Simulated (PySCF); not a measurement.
# Spin–spin coupling calculation, with input and output: C4H2F6

- system: C4H2F6
- method: PBE0/def2-SVPD indirect spin-spin coupling, non-relativistic, IEF-PCM water (PySCF 2.14.0)

The geometry comes from this level: GFN2-xTB. It belongs to a series of runs on one base structure; here: solvent water; PBE0/def2-SVPD; guess atom.

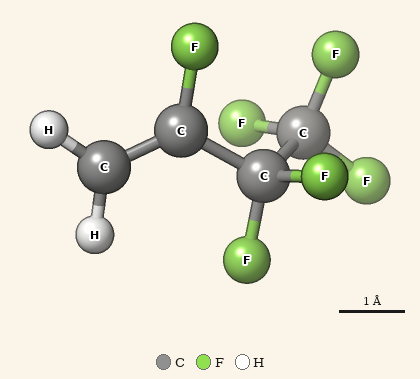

The structure (ball-and-stick view, seen at a tilt). Bond lengths as drawn: C–C 1.32 to 1.56 Å, C–F 1.33 to 1.35 Å and C–H 1.07 to 1.08 Å.

### The input
```
{"job": {"kind": "j", "xc": "PBE0", "basis": "def2-SVPD", "solvent": "water", "scf": {"guess": "atom"}}, "charge": 0, "multiplicity": 1}
C      1.935559    -0.359934    -0.535549
C      0.947910    -0.144715     0.309036
F      0.938386    -0.651308     1.550125
C     -0.296716     0.669741     0.018388
F     -0.391285     1.748800     0.828954
F     -0.262431     1.142951    -1.246488
C     -1.596456    -0.175206     0.175251
F     -1.830452    -0.485581     1.444465
F     -2.658081     0.471864    -0.292015
F     -1.481685    -1.316576    -0.511530
H      2.779286    -0.957991    -0.242040
H      1.917164     0.057268    -1.524623
```

The first line tells a small driver script what to run in PySCF; the rest is the geometry in Å.

Run on 1 CPU thread, shared host.

Launch command:
```bash
OMP_NUM_THREADS=1 python <driver script> task.json out
```

### What the program printed
```
final grid: 125200 points
cycle   1  E = -751.1964494177  dE =  2.451e+00  |g| = 1.058e+00  |ddm| = 5.529e+00
cycle   2  E = -751.0368822514  dE =  1.596e-01  |g| = 1.424e+00  |ddm| = 3.145e+00
cycle   3  E = -751.3933500858  dE = -3.565e-01  |g| = 1.620e-01  |ddm| = 1.785e+00
cycle   4  E = -751.3990314486  dE = -5.681e-03  |g| = 4.007e-02  |ddm| = 3.192e-01
cycle   5  E = -751.3993411020  dE = -3.097e-04  |g| = 1.488e-02  |ddm| = 7.094e-02
cycle   6  E = -751.3993820645  dE = -4.096e-05  |g| = 4.263e-03  |ddm| = 2.109e-02
cycle   7  E = -751.3993858252  dE = -3.761e-06  |g| = 9.285e-04  |ddm| = 6.621e-03
cycle   8  E = -751.3993859793  dE = -1.541e-07  |g| = 2.809e-04  |ddm| = 1.417e-03
cycle   9  E = -751.3993859936  dE = -1.426e-08  |g| = 1.094e-04  |ddm| = 3.974e-04
cycle  10  E = -751.3993859957  dE = -2.057e-09  |g| = 1.836e-05  |ddm| = 1.450e-04
cycle  11  E = -751.3993859957  dE = -4.229e-11  |g| = 1.033e-05  |ddm| = 3.369e-05
converged SCF energy = -751.3993859957

Indirect spin-spin couplings (Hz)
  i      j    bonds     total        FC       PSO       DSO        SD
  0 C    2 F    2     62.773    71.800   -19.713    -0.187    10.873
  0 C    4 F    3     22.147    24.321    -0.840    -0.216    -1.118
  0 C    5 F    3     10.218    10.784    -1.117     0.151     0.400
  0 C    7 F    4      1.050     0.798     0.321    -0.256     0.187
  0 C    8 F    4      4.781     5.035    -0.023    -0.291     0.059
  0 C    9 F    4      3.456     3.481    -0.110     0.040     0.045
  0 C   10 H    1    210.489   209.764    -0.036     0.761         -
  0 C   11 H    1    212.604   211.927    -0.140     0.817         -
  1 C    2 F    1   -410.504  -405.702    -4.387     1.201    -1.616
  1 C    4 F    2     38.804    38.470    -1.278     0.295     1.317
  1 C    5 F    2     77.134    79.733    -2.613     0.316    -0.302
  1 C    7 F    3     -4.889    -4.587    -0.257     0.145    -0.189
  1 C    8 F    3      3.948     3.979     0.230    -0.235    -0.026
  1 C    9 F    3     -2.980    -2.778    -0.636     0.362     0.072
  1 C   10 H    2    -14.835   -13.207    -1.418    -0.209         -
  1 C   11 H    2     -1.652    -0.076    -1.436    -0.141         -
  2 F    3 C    2     86.837    89.006    -2.752     0.391     0.192
  2 F    4 F    3    -49.974   -36.666   -10.776     0.309    -2.841
  2 F    5 F    3      7.801     5.341   -10.288    -1.268    14.015
  2 F    6 C    3     -9.632    -9.585    -0.185     0.313    -0.176
  2 F    7 F    4     57.536    65.086   -10.044     1.120     1.375
  2 F    8 F    4     -3.635    -2.146     0.648    -1.159    -0.978
  2 F    9 F    4     -1.978    -2.215     1.330     0.198    -1.290
  2 F   10 H    3     17.871    22.476    -3.941    -0.006    -0.658
  2 F   11 H    3     43.490    47.773    -3.203    -2.040     0.961
  3 C    4 F    1   -391.481  -388.706   -13.556     1.540     9.240
  3 C    5 F    1   -381.255  -378.087   -14.126     1.546     9.412
  3 C    7 F    2     75.511    75.729    -1.362     0.410     0.733
  3 C    8 F    2     57.768    55.513     0.103     0.357     1.794
  3 C    9 F    2     95.054    95.649    -1.438     0.441     0.403
  3 C   10 H    3      9.197     9.276     0.196    -0.275         -
  3 C   11 H    3      4.045     3.983    -0.177     0.240         -
  4 F    5 F    2    516.672   350.964    98.839     0.219    66.650
  4 F    6 C    2     74.182    74.684    -1.744     0.498     0.745
  4 F    7 F    3    -21.741    -9.730   -12.630     0.626    -0.008
  4 F    8 F    3    -23.132   -14.389    -8.303     0.309    -0.749
  4 F    9 F    3     36.451     9.450     9.818    -1.386    18.568
  4 F   10 H    4     -4.448    -4.241     0.629    -1.224     0.388
  4 F   11 H    4     -7.896    -6.875     0.519    -0.758    -0.781
  5 F    6 C    2     66.781    67.967    -2.134     0.502     0.445
  5 F    7 F    3     35.923    13.437     7.674    -1.390    16.201
  5 F    8 F    3    -19.131    -5.997   -15.797     0.688     1.974
  5 F    9 F    3    -11.148    -3.631    -5.161     0.339    -2.695
  5 F   10 H    4      4.930     5.091     1.041    -1.186    -0.016
  5 F   11 H    4      6.518     6.645    -1.976     1.756     0.093
  6 C    7 F    1   -420.259  -396.212   -31.091     1.697     5.347
  6 C    8 F    1   -423.750  -398.565   -31.983     1.677     5.120
  6 C    9 F    1   -405.406  -383.413   -29.761     1.684     6.084
  6 C   10 H    4     -0.511    -0.466     0.144    -0.190         -
  6 C   11 H    4     -1.022    -1.029     0.046    -0.039         -
  7 F    8 F    2    331.205   316.284   -23.592     0.068    38.445
  7 F    9 F    2    342.900   312.734   -10.529     0.125    40.570
  7 F   10 H    5     -0.932    -0.594     0.676    -0.936    -0.078
  7 F   11 H    5     -0.659    -0.268     0.782    -1.142    -0.030
  8 F    9 F    2    330.241   313.787   -22.596     0.075    38.976
  8 F   10 H    5      0.447     0.822     0.800    -1.260     0.084
  8 F   11 H    5     -0.908    -0.482     0.554    -0.834    -0.147
  9 F   10 H    5     -1.186    -1.054     0.216    -0.440     0.092
  9 F   11 H    5     -1.122    -0.876    -0.266     0.073    -0.053
 10 H   11 H    2     -9.787    -9.015     2.501    -3.274         -
```

### Summary

| quantity | value |
| --- | --- |
| outcome | converged |
| total energy | −751.399386 hartree |
| HOMO | −8.47 eV |
| LUMO | −0.79 eV |
| dipole moment | 2.99 D |
| wall time | 70 s |
| peak memory | 1.1 GiB |

Settings chosen away from the usual ones: solvent water; PBE0/def2-SVPD; guess atom.

Hardware: one thread of Arm Neoverse V1. The machine was shared with other jobs.
